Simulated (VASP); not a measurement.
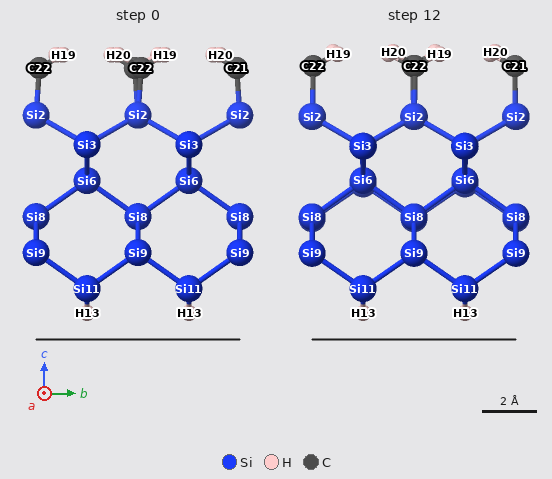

The structure of a slab of composition Si$_{6}$H$_{4}$C before (left) and after (right) a relaxation, at one scale.

A ball-and-stick model of the 1 × 2 repeat of the cell, outlined in the plane, without the vacuum, seen along the a axis.

The run lets the atoms move in a fixed cell. 6 atoms are held fixed.

Method: Kohn-Sham DFT of a periodic cell, PBE with D3(BJ), VASP PAW PBE potentials, recommended (VASP).

Input
```
ALGO = Fast
DIPOL = 0.5 0.5 0.545
EDIFF = 1E-7
EDIFFG = -0.008
ENCUT = 520
GGA = PE
IBRION = 2
IDIPOL = 3
ISIF = 2
ISMEAR = 0
IVDW = 12
LASPH = T
LCHARG = F
LDIPOL = T
LREAL = Auto
LWAVE = F
NELM = 80
NSW = 100
PREC = Accurate
SIGMA = 0.05
```

Launched with:
```bash
cat potpaw_PBE.64/Si/POTCAR potpaw_PBE.64/H/POTCAR potpaw_PBE.64/C/POTCAR > POTCAR
mpirun -np 1 vasp_std > vasp.out
```

Describe what moved and what it gained.

The run was cut off at its time limit before the relaxation converged, so the last structure is only a point on the way. The largest moves, 0.14 Å, are those of H atoms. Largest moves by element: H 0.14 Å, Si 0.13 Å, C 0.11 Å. The cell stays as it was. Among the contacts that change: C–Si 1.831 → 1.946 Å, Si–Si 2.352 → 2.325 Å, C–C 1.578 → 1.555 Å, C–H 1.088 → 1.097 Å. Among the angles between lasting bonds that change: H–C–C 103.9° → 113.7°, H–C–C 119.1° → 112.0°, Si–C–H 114.7° → 110.1°. Over 12 geometry steps the energy falls by 0.473 eV per cell of the calculation. The largest force component goes from 1.9 to 0.25 eV/Å.

Time and hardware: the PBE+D3(BJ) relaxation behind this (22 atoms in its input) was stopped at its time limit after 71 min of wall time on one MPI rank of Intel Xeon 6975P-C (Granite Rapids). The host was shared with other jobs, which can slow a run.
